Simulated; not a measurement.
C3H8OSi (SMILES CC(O)=C[SiH3])

| atom | x (Å) | y (Å) | z (Å) |
| --- | --- | --- | --- |
| C | -1.2251 | -0.6885 | 0.8827 |
| C | 0.0795 | -0.9540 | 0.1825 |
| O | 0.4154 | -2.3148 | 0.3162 |
| C | 0.8496 | -0.0525 | -0.4849 |
| Si | 0.4564 | 1.7878 | -0.6958 |
| H | -1.1377 | -0.9292 | 1.9567 |
| H | -2.0185 | -1.3334 | 0.4665 |
| H | -1.5314 | 0.3622 | 0.7792 |
| H | 1.2746 | -2.4965 | -0.1395 |
| H | 1.7841 | -0.4006 | -0.9468 |
| H | 0.3492 | 2.5250 | 0.6290 |
| H | 1.5731 | 2.4262 | -1.4961 |
| H | -0.8490 | 2.0337 | -1.4348 |

Level of theory: RKS revPBE-D4/6-31G.

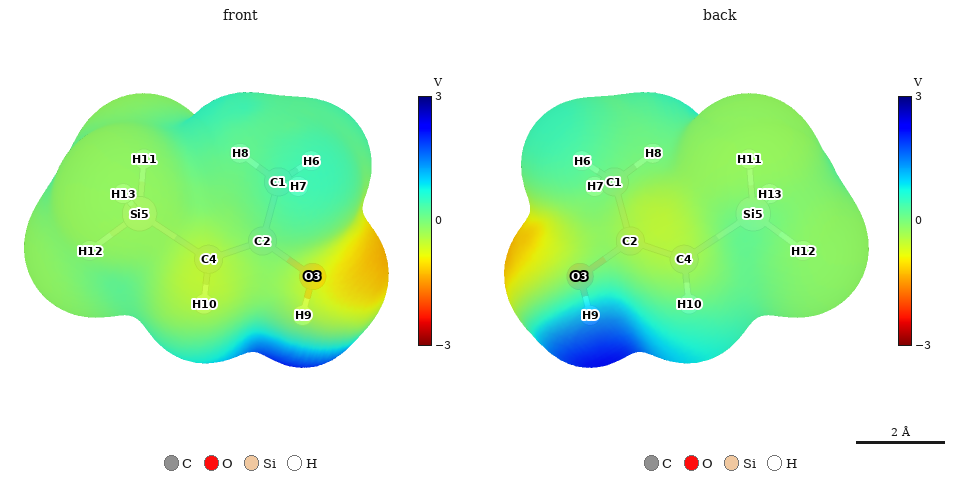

Figure 1. The molecular electrostatic potential painted on the density surface at 0.001 e/bohr³, seen from the front and from behind; red is negative and blue positive.

Describe the electrostatic potential map.

Answer. The most negative region (about −1.3 V) lies over O3, the most positive (about +2.1 V) over H9. O3 is a likely acceptor of a hydrogen bond.

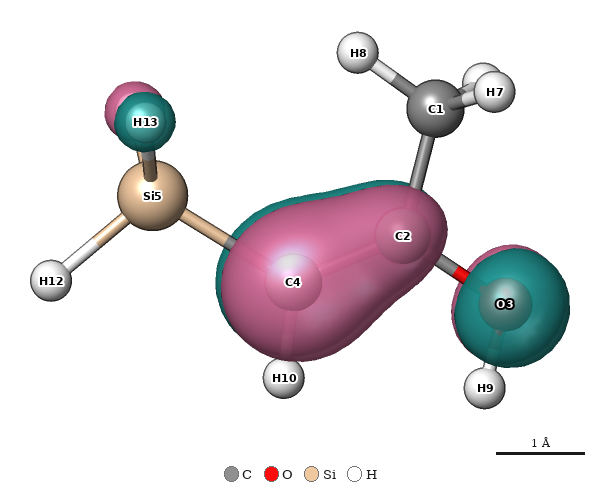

Figure 2. The HOMO at ±0.15 Å⁻³ᐟ² (teal and pink are the two phases), seen across its widest extent.

Where does this orbital lie, and at what energy?

Answer. Its weight (Hirshfeld) is mainly on C4 (about 40 %), O3 (about 25 %) and C2 (about 20 %). Its energy is −5.32 eV.

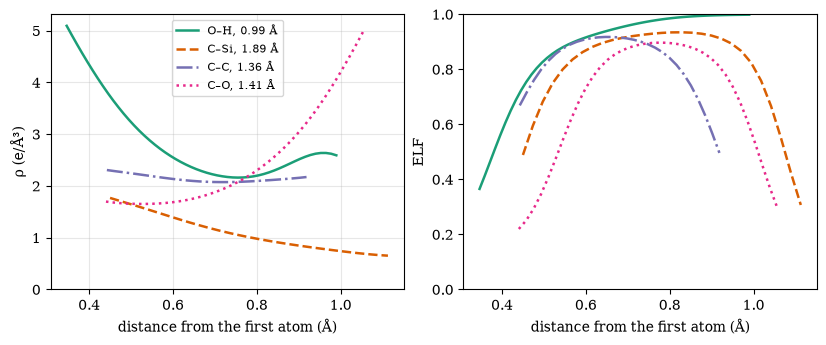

Figure 3. Total electron density and ELF along straight lines between neighbouring atoms. The curves leave out the atomic cores.

Compare the contacts.

Answer. O–H (0.99 Å): ρ is about 3.3 e/Å³ halfway; the ELF climbs to about 1 towards the hydrogen, as it does in any bond to H (a covalent bond by its length).
C–Si (1.89 Å): ρ at the midpoint is about 0.8 e/Å³; the ELF peaks at about 0.95 between the atoms (localised, covalent bonding).
C–C (1.36 Å): ρ at the midpoint is about 2.1 e/Å³; the ELF peaks at about 0.90 between the atoms (localised, covalent bonding).
C–O (1.41 Å): ρ is about 1.9 e/Å³ halfway, with its minimum of 1.7 e/Å³ about 0.5 Å from C; the ELF peaks at about 0.90 between the atoms: a polar covalent bond.

Run time: the revPBE-D4/6-31G relaxation behind this (13 atoms in its input) took 9.2 s of wall time on one thread of AMD EPYC 9R45 (Zen 5), with a peak memory of 0.15 GiB. The command was `dft run input.yaml --threads 1 --pin off --max-ram 2048MiB --backend cpu --events-out ev --progress --plain --runs-dir out`. The host was shared, so the time is rough. The program was a development build.
